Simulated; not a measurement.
## Geometry relaxation of EuPtO2 (part 1 of 2)

The run: geometry relaxation of EuPtO2 (R-3m, 4 atoms in the cell). Method and program: DFT PBE+U, scalar-relativistic, plane waves, PAW, Ueff = 6 eV on Eu f, spin-polarised.

The structure was built on a prototype by a generator; it need not be a known phase. It belongs to a series of runs on one base structure; here: volume 17.594 Å³/atom. Figures and captions count atoms from 1; the log counts them from 0 in places.

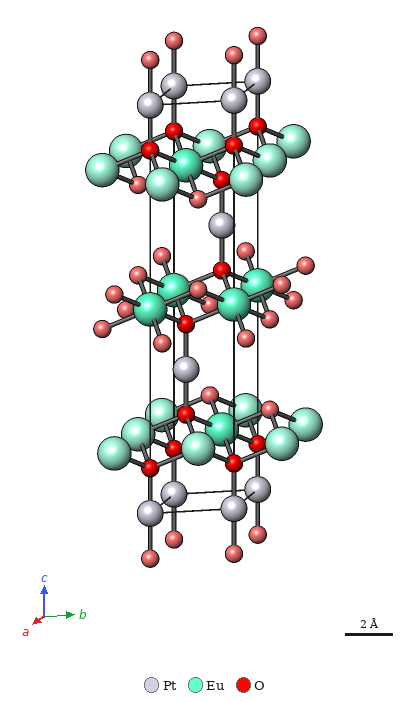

Figure 1. The input geometry (ball-and-stick view of the cell 3 times as large as that of the calculation, set on its symmetry axes, seen slightly off an axis; neighbours outside the cell are drawn fainter). An atom can appear more than once, as a periodic image.

**Summary**

```csv
quantity,value
outcome,converged
space group (tolerance 0.01 Å),R-3m (166)
electrons treated,47
free energy,−22425.0969 eV
Fermi energy,10.716 eV
gap on the k-point mesh,none (metallic)
net moment of the cell,5.02 μB
integrated absolute moment,7.61 μB
pressure,0.07 GPa
final volume,70.38 Å³
largest force (length of the vector) at the end,0.002 eV/Å
final cell,"a = 6.250 Å, b = 6.250 Å, c = 6.250 Å, α = 34.63°, β = 34.63°, γ = 34.63°"
hardware,"2 threads of Arm Neoverse V2, 24 GiB of memory available, shared host"
wall time,60 s (CPU time 1.9 min)
peak memory,0.52 GiB
```

**Notes**

DFT+U on an f shell has many self-consistent states, and spin–orbit coupling is left out here.

**Input file**
```yaml
crystal:
  lattice:
    - [1.8438360648, 1.0645392483, 5.9757466622]
    - [-1.8438360648, 1.0645392483, 5.9757466622]
    - [0.0, -2.1290784967, 5.9757466622]
  atoms:
    - { symbol: Pt, position: [0.0, 0.0, 0.0], spin: -0.46 }
    - { symbol: Eu, position: [0.5, 0.5, 0.5], spin: 6.62 }
    - { symbol: O, position: [0.1107374947, 0.1107374947, 0.1107374947] }
    - { symbol: O, position: [0.8892625053, 0.8892625053, 0.8892625053] }
basis:
  ecutwfc: 420
  ecutrho_ratio: 4
kpoints:
  mp_grid: { grid: [6, 6, 6] }
hamiltonian:
  xc: pbe
  hubbard:
    sites:
      - { species: Eu, l: f, u_eff: 6.0, starting_ns: start.occupation_matrices }
    ns_hold: { iters: 6 }
scf:
  occupations: { method: gaussian, width: 0.05 }
  lower_state_search: "off"
output:
  forces: true
  stress: true
  eigenvalues: true
  populations: true
magnetization:
  spin_polarized: true
relax:
  f_tol: 0.01
  max_steps: 40
  cell: { stress_tol: 0.1, fix: [volume] }
```

Command:
```bash
dft run input.yaml --threads 2 --pin off --max-ram 2662MiB --backend cpu --events-out ev --progress --plain --runs-dir out
```

**Output**
```
basis.fft_grid_basis auto: the FFT boxes are laid along the combinations [[1, 0, -1], [0, 1, -1], [0, 0, 1]] of the cell's own vectors, 3.688, 3.688 and 6.344 Å long. The dense box has 25×25×45 points. Along the cell's own vectors, as sized, it would have 45×45×45, 3.24 times as many. Of the 12 symmetry operations that the crystal satisfies within crystal.symmetry.tolerance (time reversal apart; of a slab, those that keep its plane) the dense box along the cell's own vectors carries 12, and the one as laid loses 8 of those. basis.fft_grid_basis: typed keeps the cell's own vectors: state it where this run's energies or levels are differenced outside the engine with another run's, or held beside a run that keeps those vectors.
Pt: projections on atomic orbitals take those of the free atom [Kr 4d10 4f14] 5s2 5p6 5d9 6s1, of charge +0.00 (hamiltonian.pseudopotentials.projection_atoms); the dataset's partial waves leave at most 9.1e-5 of an orbital's norm unspanned inside its sphere
Eu: projections on atomic orbitals take those of the free atom [Kr 4d10] 4f7 5s2 5p6 5d0 6s2, of charge +0.00 (hamiltonian.pseudopotentials.projection_atoms); the dataset's partial waves leave at most 1.0e-3 of an orbital's norm unspanned inside its sphere
O: projections on atomic orbitals take those of the free atom [He] 2s2 2p4, of charge +0.00 (hamiltonian.pseudopotentials.projection_atoms); the dataset's partial waves leave at most 1.9e-8 of an orbital's norm unspanned inside its sphere
hamiltonian.hubbard.sites[].starting_ns: atoms 1 take their starting occupation matrices from start.occupation_matrices, whose run converged (SHA-256 )
Engine: dft, aarch64-unknown-linux-gnu
Pseudopotentials: kind: paw
Pseudopotential: Pt, paw, valence charge 18, recommended cutoff 420 eV (normal), Pt.paw
Pseudopotential: Eu, paw, valence charge 17, recommended cutoff 420 eV (normal), Eu.paw
Pseudopotential: O, paw, valence charge 6, recommended cutoff 420 eV (normal), O.paw
Functional definition: PBE
  parameter kappa = 0.804
  parameter beta = 0.06672455060314922
  exchange = pbe_x(kappa = kappa, mu = beta*pi^2/3)
  correlation = pbe_c(beta = beta)
Crystal: 4 atoms, lattice volume = 70.376 Å³
Basis set: ecut = 420 eV, 1399 PW (Γ), FFT grids on a1−a3, a2−a3, a3, exchange–correlation on 50×50×90 points (8 copies of the dense FFT grid, shifted against one another)
Bands: 33, of which v1, the nominal top of the filled ones, is band 24 counted from 1 (23 counted from 0)
Symmetry: 12 space group operations
Space group: R-3m (ITA 166), of the structure as read, at distance tolerance 4.1e-5 Å
Magnetic group: BNS 166.97 (UNI 1327), of the structure as read, at distance tolerance 4.1e-5 Å
k-points: 32 of 216
Non-local potential: Pt, projectors of the file, l = 0: 3, l = 1: 2, l = 2: 2, l = 3: 1
Non-local potential: Eu, projectors of the file, l = 0: 3, l = 1: 2, l = 2: 2, l = 3: 3
Non-local potential: O, projectors of the file, l = 0: 2, l = 1: 2, l = 2: 1
PAW form: soft (Blöchl's): semilocal exchange-correlation on the pseudo side does not see the compensation charge
PAW one-centre angular grid: Pt, 590 points (default); XC on 64 Gauss nodes
PAW one-centre angular grid: Eu, 590 points (default); XC on 64 Gauss nodes
PAW one-centre angular grid: O, 110 points (default); XC on 64 Gauss nodes
Initial density: superposition of atomic densities (chi_scale 0.1, normalization cell, long waves kept (reshape's long-wave potential 0.81 eV rms))
Starting moments: Σ|m| = 7.08 μB on 2 of 4 sites
Initial wavefunctions: pseudopotential atomic-orbital guess
Functional: x = pbe(κ = 0.804, μ = 0.2195149727645171), c = pbe(β = 0.06672455060314922)
SCF iter   1: F=—  HF=-22427.385606 eV  |F-HF|=—  |Δ(HF+E_count)|=         —  Δρ=2.02e-1 (↑9.93e-2 ↓2.02e-1)  dr2=4.07e1  dr2_m=1.04e1  M=5.000 μB ∫|m|=5.523 μB  β_m=0.30  ethr=3.10e-3  ⟨swp⟩=5.9  Hψ=7714  notcnv=0  defer=6
preconditioner: auto → Kerker (q_TF=auto, 2.551 Å⁻¹)  [metal: Δε(μ)=0.006 eV  Ē_g=13.224 eV  σ=0.050 eV  W_gap=0.07  n_scr=22 (ndim 8)  ℏωp=26.9 eV  f_vac=0.000  D(μ)=5.29/eV (n_scr^D=60)]
spin=Collinear: Kerker preconditioning applied to the charge; magnetization (m = ρ↑ − ρ↓) channel mixes plain (no charge-response kernel on spin).
SCF iter   2: F=—  HF=-22424.785309 eV  |F-HF|=—  |Δ(HF+E_count)|=    2.60e0  Δρ=1.68e-1 (↑1.68e-1 ↓1.40e-1)  dr2=3.75e0  dr2_m=1.50e1  M=5.908 μB ∫|m|=6.692 μB  β_m=0.30  ethr=3.10e-3  ⟨swp⟩=4.2  Hψ=5568  notcnv=0  defer=134
SCF iter   3: F=—  HF=-22424.861909 eV  |F-HF|=—  |Δ(HF+E_count)|=   7.66e-2  Δρ=1.01e-1 (↑1.01e-1 ↓1.01e-1)  dr2=2.50e0  dr2_m=6.31e0  M=5.709 μB ∫|m|=6.600 μB  β_m=0.30  ethr=3.10e-3  ⟨swp⟩=3.3  Hψ=4478  notcnv=0  defer=118
SCF iter   4: F=—  HF=-22424.739190 eV  |F-HF|=—  |Δ(HF+E_count)|=   1.23e-1  Δρ=7.23e-2 (↑6.83e-2 ↓7.23e-2)  dr2=5.95e-1  dr2_m=3.13e0  M=5.534 μB ∫|m|=6.832 μB  β_m=1.00  ethr=3.10e-3  ⟨swp⟩=3.8  Hψ=4415  notcnv=0  defer=99
SCF iter   5: F=—  HF=-22424.058559 eV  |F-HF|=—  |Δ(HF+E_count)|=   6.81e-1  Δρ=3.20e-2 (↑3.20e-2 ↓8.94e-3)  dr2=5.49e-1  dr2_m=2.23e-1  M=5.351 μB ∫|m|=7.359 μB  β_m=1.00  ethr=1.27e-3  ⟨swp⟩=3.2  Hψ=4397  notcnv=0  defer=100
SCF iter   6: F=—  HF=-22424.380125 eV  |F-HF|=—  |Δ(HF+E_count)|=   3.22e-1  Δρ=1.07e-2 (↑1.07e-2 ↓4.29e-3)  dr2=2.12e-1  dr2_m=1.78e-2  M=5.218 μB ∫|m|=7.148 μB  β_m=0.30  ethr=1.17e-3  ⟨swp⟩=3.2  Hψ=4090  notcnv=0  defer=97
SCF iter   7: F=—  HF=-22424.732965 eV  |F-HF|=—  |Δ(HF+E_count)|=   3.53e-1  Δρ=4.06e-3 (↑4.06e-3 ↓3.30e-3)  dr2=2.70e-2  dr2_m=1.77e-3  M=5.257 μB ∫|m|=7.285 μB  β_m=1.00  ethr=4.52e-4  ⟨swp⟩=2.7  Hψ=3371  notcnv=0  defer=95
Mixer restart at iter 7: flushing history
SCF iter   8: F=—  HF=-22424.909555 eV  |F-HF|=—  |Δ(HF+E_count)|=         —  Δρ=2.35e-3 (↑2.35e-3 ↓1.53e-3)  dr2=1.15e-2  dr2_m=2.60e-4  M=5.260 μB ∫|m|=7.299 μB  β_m=1.00  ethr=5.76e-5  ⟨swp⟩=2.2  Hψ=4186  notcnv=0  defer=95
SCF iter   9: F=—  HF=-22425.001344 eV  |F-HF|=—  |Δ(HF+E_count)|=   9.18e-2  Δρ=1.81e-3 (↑1.81e-3 ↓1.11e-3)  dr2=2.16e-3  dr2_m=5.97e-4  M=5.249 μB ∫|m|=7.277 μB  β_m=0.30  ethr=2.45e-5  ⟨swp⟩=2.5  Hψ=3762  notcnv=0  defer=95
SCF iter  10: F=—  HF=-22425.045096 eV  |F-HF|=—  |Δ(HF+E_count)|=   4.38e-2  Δρ=1.35e-3 (↑1.35e-3 ↓8.90e-4)  dr2=1.27e-3  dr2_m=4.52e-4  M=5.246 μB ∫|m|=7.283 μB  β_m=0.30  ethr=4.60e-6  ⟨swp⟩=2.0  Hψ=3668  notcnv=0  defer=95
Mixer restart at iter 10: flushing history
spin-set hold released at iteration 10 (site moments contracting): the magnetisation degrees of freedom join the quasi-Newton model from the next iteration; the mixer history was flushed
SCF iter  11: F=—  HF=-22425.066782 eV  |F-HF|=—  |Δ(HF+E_count)|=   2.17e-2  Δρ=1.27e-3 (↑1.27e-3 ↓7.66e-4)  dr2=9.27e-4  dr2_m=4.52e-4  M=5.245 μB ∫|m|=7.283 μB  β_m=0.64  ethr=2.69e-6  ⟨swp⟩=2.0  Hψ=3096  notcnv=0  defer=95
SCF iter  12: F=—  HF=-22425.089050 eV  |F-HF|=—  |Δ(HF+E_count)|=   2.23e-2  Δρ=3.22e-4 (↑3.22e-4 ↓2.84e-4)  dr2=1.71e-4  dr2_m=3.85e-5  M=5.243 μB ∫|m|=7.286 μB  β_m=0.77  ethr=1.97e-6  ⟨swp⟩=2.1  Hψ=3687  notcnv=0  defer=95
SCF iter  13: F=—  HF=-22425.089154 eV  |F-HF|=—  |Δ(HF+E_count)|=   1.05e-4  Δρ=6.17e-4 (↑6.17e-4 ↓1.03e-4)  dr2=4.24e-4  dr2_m=6.17e-5  M=5.243 μB ∫|m|=7.279 μB  β_m=0.64  ethr=3.64e-7  ⟨swp⟩=2.0  Hψ=3562  notcnv=0  defer=95  recentre
SCF iter  14: F=—  HF=-22425.089119 eV  |F-HF|=—  |Δ(HF+E_count)|=   3.54e-5  Δρ=1.37e-4 (↑1.37e-4 ↓7.84e-5)  dr2=5.18e-5  dr2_m=2.26e-6  M=5.244 μB ∫|m|=7.285 μB  β_m=0.68  ethr=3.64e-7  ⟨swp⟩=2.0  Hψ=3519  notcnv=0  defer=95
SCF iter  15: F=—  HF=-22425.089125 eV  |F-HF|=—  |Δ(HF+E_count)|=   5.87e-6  Δρ=8.33e-5 (↑8.33e-5 ↓6.27e-5)  dr2=1.82e-5  dr2_m=1.04e-6  M=5.245 μB ∫|m|=7.284 μB  β_m=0.84  ethr=1.10e-7  ⟨swp⟩=1.6  Hψ=2346  notcnv=0  defer=95
SCF iter  16: F=—  HF=-22425.089131 eV  |F-HF|=—  |Δ(HF+E_count)|=   6.03e-6  Δρ=1.58e-4 (↑1.58e-4 ↓4.64e-5)  dr2=2.45e-5  dr2_m=3.15e-6  M=5.246 μB ∫|m|=7.285 μB  β_m=0.80  ethr=3.86e-8  ⟨swp⟩=2.0  Hψ=2893  notcnv=0  defer=95
SCF iter  17: F=—  HF=-22425.089129 eV  |F-HF|=—  |Δ(HF+E_count)|=   1.87e-6  Δρ=3.89e-5 (↑3.89e-5 ↓1.21e-5)  dr2=2.34e-6  dr2_m=1.77e-7  M=5.247 μB ∫|m|=7.284 μB  β_m=0.86  ethr=3.86e-8  ⟨swp⟩=2.0  Hψ=3000  notcnv=0  defer=95
SCF iter  18: F=—  HF=-22425.089129 eV  |F-HF|=—  |Δ(HF+E_count)|=   1.02e-7  Δρ=1.58e-5 (↑1.58e-5 ↓4.17e-6)  dr2=2.36e-7  dr2_m=3.17e-8  M=5.247 μB ∫|m|=7.284 μB  β_m=0.93  ethr=4.99e-9  ⟨swp⟩=1.9  Hψ=2789  notcnv=0  defer=95
SCF iter  19: F=—  HF=-22425.089129 eV  |F-HF|=—  |Δ(HF+E_count)|=   3.56e-8  Δρ=1.20e-5 (↑1.20e-5 ↓2.01e-6)  dr2=1.49e-7  dr2_m=1.99e-8  M=5.247 μB ∫|m|=7.284 μB  β_m=0.96  ethr=2.13e-10  ⟨swp⟩=11.4  Hψ=9349  notcnv=0
iter 20 did not close the SCF: its close was put off until two iterations running show no level that it waits for move by more than its bar (scf_convergence_deferred on its scf_iter line)
SCF iter  20: F=-22425.089129 eV  HF=-22425.089129 eV  |F-HF|=3.93e-9  |Δ(HF+E_count)|=   4.85e-9  Δρ=2.68e-6 (↑2.68e-6 ↓1.17e-6)  dr2=7.00e-9  dr2_m=1.19e-9  M=5.247 μB ∫|m|=7.284 μB  β_m=0.92  ethr=2.13e-10  ⟨swp⟩=5.2  Hψ=7471  notcnv=0
SCF iter  21: F=-22425.089129 eV  HF=-22425.089129 eV  |F-HF|=1.24e-10  |Δ(HF+E_count)|=  6.58e-10  Δρ=5.61e-7 (↑5.61e-7 ↓3.38e-7)  dr2=6.07e-10  dr2_m=4.93e-11  M=5.247 μB ∫|m|=7.284 μB  ethr=1.49e-11  ⟨swp⟩=1.5  Hψ=6119  notcnv=0
SCF 1 converged in 21 iterations: F = -22425.089129 eV  dr2 = 6.07e-10
  greatest PAW one-centre occupation: 1.000 electrons in one spin orbital (limit 2), on the Pt atom at site 0 (counted from 0), in its partial waves of l = 0
relax step   1: F+E_penalty+E_count = -22425.08912877 eV  Δ(F+E_penalty+E_count) = +0.000e0 eV  max|allowed force component| = 1.792e-1 eV/Å  Δτ_max = 0.0000 Å  P = -1.565 GPa  Ω = 70.376 Å³  fix = [volume]  reactions: volume -1.565 GPa  (21 SCF iters, dr2 threshold 1.00e-7 eV, accepted)
Initial density: handed on by an earlier stage of this run
Starting moments: Σ|m| = 7.08 μB on 2 of 4 sites; this step starts from the density that it was given
Initial wavefunctions: those handed on with the density
iter 1 solved again at ethr=6.29e-6 eV; its pass at ethr=3.10e-3 eV (dr2=2.96e-3 eV) is discarded
SCF iter   1: F=—  HF=-22425.092057 eV  |F-HF|=—  |Δ(HF+E_count)|=         —  Δρ=2.26e-3 (↑2.26e-3 ↓1.42e-3)  dr2=2.70e-3  dr2_m=1.59e-3  M=5.217 μB ∫|m|=7.334 μB  β_m=0.30  ethr=6.29e-6  ⟨swp⟩=2.4  Hψ=11587  notcnv=0
preconditioner: auto → Kerker (q_TF=auto, 2.551 Å⁻¹)  [metal: Δε(μ)=0.005 eV  Ē_g=12.342 eV  σ=0.050 eV  W_gap=0.06  n_scr=22 (ndim 8)  ℏωp=26.9 eV  f_vac=0.041  D(μ)=3.02/eV (n_scr^D=28)]
spin=Collinear: Kerker preconditioning applied to the charge; magnetization (m = ρ↑ − ρ↓) channel mixes plain (no charge-response kernel on spin).
SCF iter   2: F=—  HF=-22425.092232 eV  |F-HF|=—  |Δ(HF+E_count)|=   1.75e-4  Δρ=1.12e-3 (↑1.08e-3 ↓1.12e-3)  dr2=3.55e-4  dr2_m=5.98e-4  M=5.211 μB ∫|m|=7.318 μB  β_m=0.31  ethr=5.74e-6  ⟨swp⟩=2.0  Hψ=3156  notcnv=0
SCF iter   3: F=—  HF=-22425.092365 eV  |F-HF|=—  |Δ(HF+E_count)|=   1.33e-4  Δρ=9.76e-4 (↑9.76e-4 ↓8.39e-4)  dr2=3.60e-4  dr2_m=4.05e-4  M=5.209 μB ∫|m|=7.331 μB  β_m=0.26  ethr=7.56e-7  ⟨swp⟩=2.0  Hψ=3319  notcnv=0
SCF iter   4: F=—  HF=-22425.092548 eV  |F-HF|=—  |Δ(HF+E_count)|=   1.83e-4  Δρ=3.93e-4 (↑3.71e-4 ↓3.93e-4)  dr2=5.05e-5  dr2_m=7.02e-5  M=5.201 μB ∫|m|=7.335 μB  β_m=0.64  ethr=7.56e-7  ⟨swp⟩=2.2  Hψ=2516  notcnv=0
SCF iter   5: F=—  HF=-22425.092598 eV  |F-HF|=—  |Δ(HF+E_count)|=   4.92e-5  Δρ=7.97e-5 (↑5.80e-5 ↓7.97e-5)  dr2=6.30e-6  dr2_m=1.90e-6  M=5.193 μB ∫|m|=7.345 μB  β_m=0.68  ethr=1.07e-7  ⟨swp⟩=2.0  Hψ=3347  notcnv=0
SCF iter   6: F=—  HF=-22425.092599 eV  |F-HF|=—  |Δ(HF+E_count)|=   1.22e-6  Δρ=2.22e-5 (↑2.22e-5 ↓1.62e-5)  dr2=1.13e-6  dr2_m=6.98e-8  M=5.192 μB ∫|m|=7.346 μB  β_m=0.73  ethr=1.34e-8  ⟨swp⟩=2.0  Hψ=2963  notcnv=0
SCF iter   7: F=—  HF=-22425.092599 eV  |F-HF|=—  |Δ(HF+E_count)|=   1.25e-7  Δρ=2.24e-5 (↑2.24e-5 ↓1.05e-5)  dr2=4.72e-7  dr2_m=8.94e-8  M=5.192 μB ∫|m|=7.347 μB  β_m=0.73  ethr=8.51e-10  ⟨swp⟩=6.0  Hψ=8569  notcnv=0
Mixer restart at iter 7: flushing history
SCF iter   8: F=—  HF=-22425.092601 eV  |F-HF|=—  |Δ(HF+E_count)|=         —  Δρ=3.62e-5 (↑3.62e-5 ↓1.04e-5)  dr2=8.77e-7  dr2_m=2.20e-7  M=5.192 μB ∫|m|=7.347 μB  β_m=0.73  ethr=1.00e-9  ⟨swp⟩=1.0  Hψ=2112  notcnv=0
SCF iter   9: F=—  HF=-22425.092776 eV  |F-HF|=—  |Δ(HF+E_count)|=   1.75e-4  Δρ=8.53e-4 (↑8.53e-4 ↓9.13e-6)  dr2=6.06e-4  dr2_m=1.17e-4  M=5.192 μB ∫|m|=7.360 μB  β_m=0.82  ethr=1.00e-9  ⟨swp⟩=2.0  Hψ=3353  notcnv=0  recentre
SCF iter  10: F=—  HF=-22425.092803 eV  |F-HF|=—  |Δ(HF+E_count)|=   2.75e-5  Δρ=9.70e-4 (↑9.70e-4 ↓1.08e-5)  dr2=7.85e-4  dr2_m=1.52e-4  M=5.192 μB ∫|m|=7.362 μB  β_m=0.24  ethr=1.00e-9  ⟨swp⟩=1.0  Hψ=2112  notcnv=0
SCF iter  11: F=—  HF=-22425.092749 eV  |F-HF|=—  |Δ(HF+E_count)|=   5.43e-5  Δρ=3.04e-4 (↑3.04e-4 ↓2.90e-5)  dr2=8.52e-5  dr2_m=1.50e-5  M=5.191 μB ∫|m|=7.357 μB  β_m=0.23  ethr=1.00e-9  ⟨swp⟩=4.0  Hψ=5271  notcnv=0
SCF iter  12: F=—  HF=-22425.092804 eV  |F-HF|=—  |Δ(HF+E_count)|=   5.55e-5  Δρ=5.64e-5 (↑5.64e-5 ↓5.21e-5)  dr2=6.56e-6  dr2_m=1.07e-6  M=5.189 μB ∫|m|=7.360 μB  β_m=0.75  ethr=1.00e-9  ⟨swp⟩=4.0  Hψ=5492  notcnv=0
SCF iter  13: F=—  HF=-22425.092856 eV  |F-HF|=—  |Δ(HF+E_count)|=   5.20e-5  Δρ=1.99e-4 (↑1.99e-4 ↓4.46e-5)  dr2=4.22e-5  dr2_m=6.96e-6  M=5.185 μB ∫|m|=7.372 μB  β_m=0.67  ethr=1.00e-9  ⟨swp⟩=4.0  Hψ=5572  notcnv=0  recentre
SCF iter  14: F=—  HF=-22425.092854 eV  |F-HF|=—  |Δ(HF+E_count)|=   2.45e-6  Δρ=2.62e-5 (↑2.62e-5 ↓1.73e-5)  dr2=6.49e-7  dr2_m=1.32e-7  M=5.184 μB ∫|m|=7.371 μB  β_m=0.84  ethr=1.00e-9  ⟨swp⟩=3.1  Hψ=4158  notcnv=0
SCF iter  15: F=-22425.092854 eV  HF=-22425.092854 eV  |F-HF|=6.65e-8  |Δ(HF+E_count)|=   4.58e-7  Δρ=1.34e-5 (↑1.34e-5 ↓8.75e-6)  dr2=1.23e-7  dr2_m=4.08e-8  M=5.183 μB ∫|m|=7.372 μB  ethr=8.51e-10  ⟨swp⟩=5.8  Hψ=8340  notcnv=0
SCF 2 converged in 15 iterations: F = -22425.092854 eV  dr2 = 1.23e-7
relax step   2: F+E_penalty+E_count = -22425.09285430 eV  Δ(F+E_penalty+E_count) = -3.726e-3 eV  max|allowed force component| = 1.342e-1 eV/Å  Δτ_max = 0.0039 Å  P = -1.096 GPa  Ω = 70.376 Å³  energy of the carried Pulay correction = -2.755e-17 eV  fix = [volume]  reactions: volume -1.096 GPa  (15 SCF iters, dr2 threshold 4.00e-7 eV, accepted)
[... from here on the SCF iterations and repeated set-up lines of each step are left out, up to the last step ...]
SCF 3 converged in 19 iterations: F = -22425.095396 eV  dr2 = 3.29e-8
relax step   3: F+E_penalty+E_count = -22425.09539620 eV  Δ(F+E_penalty+E_count) = -2.542e-3 eV  max|allowed force component| = 6.602e-2 eV/Å  Δτ_max = 0.0072 Å  P = -0.115 GPa  Ω = 70.376 Å³  energy of the carried Pulay correction = -2.755e-17 eV  fix = [volume]  reactions: volume -0.115 GPa  (19 SCF iters, dr2 threshold 4.00e-7 eV, accepted)
SCF 4 converged in 16 iterations: F = -22425.096046 eV  dr2 = 1.12e-7
relax step   4: F+E_penalty+E_count = -22425.09604601 eV  Δ(F+E_penalty+E_count) = -6.498e-4 eV  max|allowed force component| = 2.244e-2 eV/Å  Δτ_max = 0.0124 Å  P = +0.262 GPa  Ω = 70.376 Å³  energy of the carried Pulay correction = -2.755e-17 eV  fix = [volume]  reactions: volume +0.262 GPa  (16 SCF iters, dr2 threshold 2.72e-7 eV, accepted)
SCF 5 converged in 16 iterations: F = -22425.096283 eV  dr2 = 8.82e-8
```
